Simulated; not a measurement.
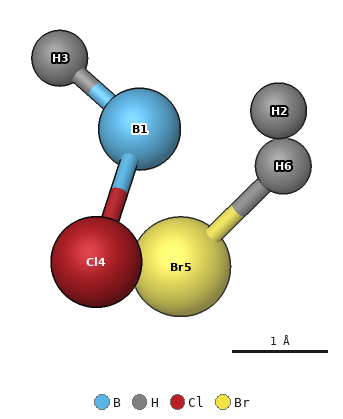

**Figure 1.** The input geometry (ball-and-stick view, seen at a tilt; atoms are numbered from 1 in the order of the input).

BH3BrCl: geometry relaxation (part 1 of 2)

BH3BrCl, computed with RKS PBE-D4/def2-SVP.

The input holds or restrains some coordinates. It belongs to a series of runs on one base structure; here: pulled along the bonds that form and break, towards end B. Figures and captions count atoms from 1; the log counts them from 0 in places.

## The input
```yaml
crystal:
  periodic: [false, false, false]
  atoms:
    - { symbol: B, position_ang: [0.0, 0.0, 0.0] }
    - { symbol: H, position_ang: [0.0, 0.0, 1.54] }
    - { symbol: H, position_ang: [1.0305, 0.0, -0.595] }
    - { symbol: Cl, position_ang: [-1.6108, 0.0, -0.93] }
    - { symbol: Br, position_ang: [-0.2997, -2.2003, 0.7379] }
    - { symbol: H, position_ang: [-0.1171, -0.8597, 1.7013] }
basis:
  gaussian: { orbitals: def2-SVP }
hamiltonian:
  xc: pbe
  dispersion: d4
relax:
  f_tol: 0.15
  max_steps: 25
  restrain:
    - { distance: [0, 4], at: 2.04, k: 30.0 }
    - { distance: [5, 1], at: 0.66, k: 30.0 }
    - { distance: [0, 1], at: 2.39, k: 30.0 }
    - { distance: [5, 4], at: 2.75, k: 30.0 }
output:
  orbitals: {}
```

Hardware: 1 thread of Intel Xeon @ 2.50GHz (Skylake/Cascade Lake), 32 GiB of memory available, shared host.

Launch command:
```bash
dft run input.yaml --threads 1 --pin off --max-ram 2048MiB --backend cpu --events-out ev --progress --plain --runs-dir out
```

## The program's output
```
The last accepted step is kept in [file] (removed where the run ends without a failure and the disk answers)
Engine: dft, x86_64-unknown-linux-gnu
Functional definition: PBE
  parameter kappa = 0.804
  parameter beta = 0.06672455060314922
  exchange = pbe_x(kappa = kappa, mu = beta*pi^2/3)
  correlation = pbe_c(beta = beta)
868 factors; their error is unknown
mean field evaluation 1: about -83261.8480 eV, gradient 1.8e1 eV
mean field evaluation 2: about -83260.1141 eV, gradient 2.8e1 eV
mean field evaluation 4: about -83262.8439 eV, gradient 1.2e0 eV
mean field evaluation 8: about -83262.8470 eV, gradient 2.8e-2 eV
mean field evaluation 16: about -83262.7747 eV, gradient 2.3e-5 eV
mean field -83262.77468965 eV, -3059.8505323088 hartree, gradient 2.3e-5 eV, S^2 0.000000; 0 other end points of the search recorded, 0 dependent functions left out
the calculation of the forces begins
reference -83262.77471743 eV, -3059.8505333299 hartree; 30, 30 occupied and 49, 49 virtual orbitals, 868 factors
relax step   1: F+E_penalty+E_count = -83262.90280391 eV  Δ(F+E_penalty+E_count) = +0.000e0 eV  max|allowed force component| = 3.358e0 eV/Å  E_restraint = 30.72127433 eV  max|allowed force component, restraints' pulls added| = 3.153e1 eV/Å  Δτ_max = 0.0000 Å  (26 SCF iters, accepted)
  distance B 0 - Br 4 = 2.3400 Å
  distance H 5 - H 1 = 0.8825 Å
  distance B 0 - H 1 = 1.5400 Å
  distance H 5 - Br 4 = 1.6609 Å
these checks for a lower state are left out or cut short: starts, cluster_reference, orbital_swaps, neighbouring_geometries, increment
868 factors; their error is unknown
mean field -83262.88108100 eV, -3059.8544421188 hartree, gradient 1.2e-5 eV, S^2 0.000000; 0 other end points of the search recorded, 0 dependent functions left out
the calculation of the forces begins
reference -83262.88110887 eV, -3059.8544431432 hartree; 30, 30 occupied and 49, 49 virtual orbitals, 868 factors
relax step   2: F+E_penalty+E_count = -83263.00759641 eV  Δ(F+E_penalty+E_count) = -1.048e-1 eV  max|allowed force component| = 3.588e0 eV/Å  E_restraint = 14.40573228 eV  max|allowed force component, restraints' pulls added| = 1.819e1 eV/Å  Δτ_max = 0.1923 Å  (33 SCF iters, accepted)
  distance B 0 - Br 4 = 2.3176 Å
  distance H 5 - H 1 = 0.7511 Å
  distance B 0 - H 1 = 1.8091 Å
  distance H 5 - Br 4 = 2.0168 Å
these checks for a lower state are left out or cut short: starts, cluster_reference, orbital_swaps, neighbouring_geometries, increment
868 factors; their error is unknown
mean field evaluation 32: about -83263.6163 eV, gradient 2.7e-5 eV
mean field -83263.61632923 eV, -3059.8814619930 hartree, gradient 2.7e-5 eV, S^2 0.000000; 0 other end points of the search recorded, 0 dependent functions left out
the calculation of the forces begins
reference -83263.61635643 eV, -3059.8814629925 hartree; 30, 30 occupied and 49, 49 virtual orbitals, 868 factors
relax step   3: F+E_penalty+E_count = -83263.74064073 eV  Δ(F+E_penalty+E_count) = -7.330e-1 eV  max|allowed force component| = 4.641e0 eV/Å  E_restraint = 4.58982462 eV  max|allowed force component, restraints' pulls added| = 1.044e1 eV/Å  Δτ_max = 0.1950 Å  (31 SCF iters, accepted)
  distance B 0 - Br 4 = 2.2137 Å
  distance H 5 - H 1 = 0.6822 Å
  distance B 0 - H 1 = 2.0849 Å
  distance H 5 - Br 4 = 2.3231 Å
these checks for a lower state are left out or cut short: starts, cluster_reference, orbital_swaps, neighbouring_geometries, increment
868 factors; their error is unknown
mean field -83264.46840572 eV, -3059.9127752263 hartree, gradient 2.2e-5 eV, S^2 0.000000; 0 other end points of the search recorded, 0 dependent functions left out
the calculation of the forces begins
reference -83264.46843315 eV, -3059.9127762344 hartree; 30, 30 occupied and 49, 49 virtual orbitals, 868 factors
relax step   4: F+E_penalty+E_count = -83264.59089165 eV  Δ(F+E_penalty+E_count) = -8.503e-1 eV  max|allowed force component| = 3.275e0 eV/Å  E_restraint = 0.50996325 eV  max|allowed force component, restraints' pulls added| = 4.150e0 eV/Å  Δτ_max = 0.1948 Å  (30 SCF iters, accepted)
  distance B 0 - Br 4 = 2.0764 Å
  distance H 5 - H 1 = 0.6964 Å
  distance B 0 - H 1 = 2.3217 Å
  distance H 5 - Br 4 = 2.5867 Å
these checks for a lower state are left out or cut short: starts, cluster_reference, orbital_swaps, neighbouring_geometries, increment
868 factors; their error is unknown
mean field -83264.81300389 eV, -3059.9254389756 hartree, gradient 1.2e-5 eV, S^2 0.000000; 0 other end points of the search recorded, 0 dependent functions left out
the calculation of the forces begins
reference -83264.81303149 eV, -3059.9254399898 hartree; 30, 30 occupied and 49, 49 virtual orbitals, 868 factors
relax step   5: F+E_penalty+E_count = -83264.93240177 eV  Δ(F+E_penalty+E_count) = -3.415e-1 eV  max|allowed force component| = 3.656e0 eV/Å  E_restraint = 0.15253333 eV  max|allowed force component, restraints' pulls added| = 3.567e0 eV/Å  Δτ_max = 0.1951 Å  (30 SCF iters, accepted)
  distance B 0 - Br 4 = 2.0015 Å
  distance H 5 - H 1 = 0.7449 Å
  distance B 0 - H 1 = 2.4210 Å
  distance H 5 - Br 4 = 2.7729 Å
these checks for a lower state are left out or cut short: starts, cluster_reference, orbital_swaps, neighbouring_geometries, increment
868 factors; their error is unknown
mean field -83264.79617750 eV, -3059.9248206173 hartree, gradient 2.5e-5 eV, S^2 0.000000; 0 other end points of the search recorded, 0 dependent functions left out
the calculation of the forces begins
reference -83264.79620496 eV, -3059.9248216265 hartree; 30, 30 occupied and 49, 49 virtual orbitals, 868 factors
relax step   6: F+E_penalty+E_count = -83264.91613542 eV  Δ(F+E_penalty+E_count) = +1.627e-2 eV  max|allowed force component| = 2.113e0 eV/Å  E_restraint = 0.13057356 eV  max|allowed force component, restraints' pulls added| = 2.059e0 eV/Å  Δτ_max = 0.1922 Å  (32 SCF iters, accepted)
  distance B 0 - Br 4 = 2.0028 Å
  distance H 5 - H 1 = 0.7454 Å
  distance B 0 - H 1 = 2.3957 Å
  distance H 5 - Br 4 = 2.7500 Å
these checks for a lower state are left out or cut short: starts, cluster_reference, orbital_swaps, neighbouring_geometries, increment
868 factors; their error is unknown
mean field evaluation 64: about -83264.9300 eV, gradient 1.8e-5 eV
mean field -83264.92996845 eV, -3059.9297373439 hartree, gradient 1.8e-5 eV, S^2 0.000000; 0 other end points of the search recorded, 0 dependent functions left out
the calculation of the forces begins
reference -83264.92999629 eV, -3059.9297383671 hartree; 30, 30 occupied and 49, 49 virtual orbitals, 868 factors
relax step   7: F+E_penalty+E_count = -83265.05086037 eV  Δ(F+E_penalty+E_count) = -1.347e-1 eV  max|allowed force component| = 1.962e0 eV/Å  E_restraint = 0.07249925 eV  max|allowed force component, restraints' pulls added| = 4.608e-1 eV/Å  Δτ_max = 0.1948 Å  (31 SCF iters, accepted)
  distance B 0 - Br 4 = 2.0073 Å
  distance H 5 - H 1 = 0.7203 Å
  distance B 0 - H 1 = 2.3991 Å
  distance H 5 - Br 4 = 2.7565 Å
these checks for a lower state are left out or cut short: starts, cluster_reference, orbital_swaps, neighbouring_geometries, increment
868 factors; their error is unknown
mean field -83264.95326289 eV, -3059.9305933987 hartree, gradient 1.7e-5 eV, S^2 0.000000; 0 other end points of the search recorded, 0 dependent functions left out
the calculation of the forces begins
reference -83264.95329044 eV, -3059.9305944113 hartree; 30, 30 occupied and 49, 49 virtual orbitals, 868 factors
relax step   8: F+E_penalty+E_count = -83265.07259590 eV  Δ(F+E_penalty+E_count) = -2.174e-2 eV  max|allowed force component| = 1.837e0 eV/Å  E_restraint = 0.08170816 eV  max|allowed force component, restraints' pulls added| = 3.698e-1 eV/Å  Δτ_max = 0.1933 Å  (31 SCF iters, accepted)
  distance B 0 - Br 4 = 2.0037 Å
  distance H 5 - H 1 = 0.7240 Å
  distance B 0 - H 1 = 2.3945 Å
  distance H 5 - Br 4 = 2.7530 Å
these checks for a lower state are left out or cut short: starts, cluster_reference, orbital_swaps, neighbouring_geometries, increment
868 factors; their error is unknown
mean field -83264.97416315 eV, -3059.9313614691 hartree, gradient 2.6e-5 eV, S^2 0.000000; 0 other end points of the search recorded, 0 dependent functions left out
the calculation of the forces begins
reference -83264.97419076 eV, -3059.9313624838 hartree; 30, 30 occupied and 49, 49 virtual orbitals, 868 factors
relax step   9: F+E_penalty+E_count = -83265.09476052 eV  Δ(F+E_penalty+E_count) = -2.216e-2 eV  max|allowed force component| = 1.898e0 eV/Å  E_restraint = 0.08352531 eV  max|allowed force component, restraints' pulls added| = 6.250e-2 eV/Å  Δτ_max = 0.1135 Å  (25 SCF iters, accepted)
  distance B 0 - Br 4 = 1.9996 Å
  distance H 5 - H 1 = 0.7223 Å
  distance B 0 - H 1 = 2.3948 Å
  distance H 5 - Br 4 = 2.7561 Å
868 factors; their error is unknown
mean field evaluation 96: about -83264.9742 eV, gradient 1.8e-4 eV
```

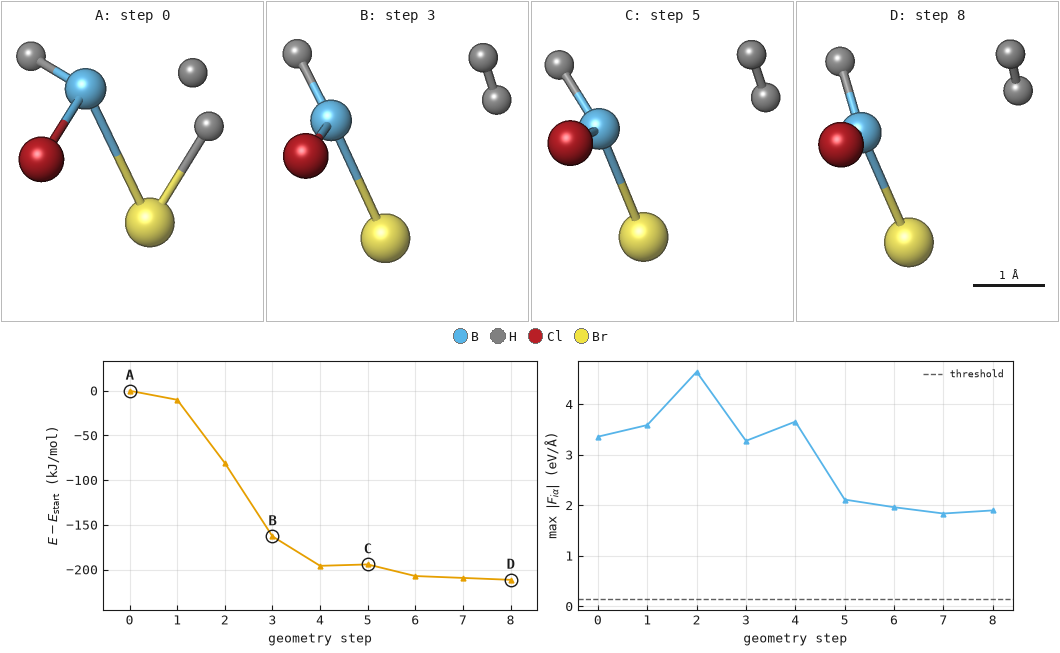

**Figure 2.** Frames of the restrained relaxation (ball-and-stick view, seen at a tilt) above the curves, on which the letters mark them (the first geometry is step 0 here and step 1 in the log).

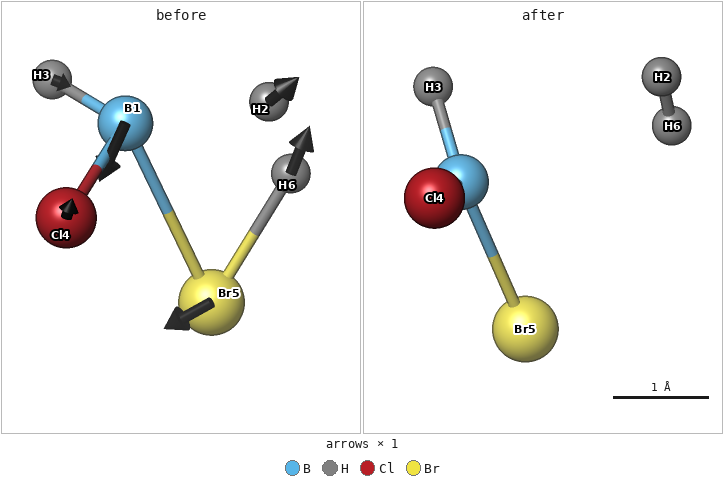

**Figure 3.** Before (left) and after (right) the restrained relaxation, at one scale (ball-and-stick view, seen at a tilt). The black arrows give the displacements, at true length. The energy falls by 211.5 kJ/mol in 8 geometry steps. Largest force component: 3.4 eV/Å at the start, 1.9 eV/Å at the end. B1 moves most after the best rigid fit: 0.70 Å. Largest moves by element: B 0.70 Å, Br 0.62 Å, H 0.55 Å, Cl 0.23 Å. Among the contacts that change: Br5–H6 1.661 → 2.756 Å, B1–Br5 2.340 → 2.000 Å, H2–H6 0.883 → 0.722 Å, B1–Cl4 1.860 → 1.737 Å. Bonds break: Br5–H6 (1.66 → 2.76 Å). Among the angles that change: Cl4–B1–Br5 92.7° → 120.3°, H3–B1–Br5 105.6° → 117.6°. (Atoms are counted from 1 in the order of the input.)

Time and hardware: the PBE-D4/def2-SVP relaxation behind this (6 atoms in its input) took 20 s (wall time) on one thread of Intel Xeon Platinum 8259CL (Skylake/Cascade Lake). The machine was shared, so the time is rough. The program was a development build.
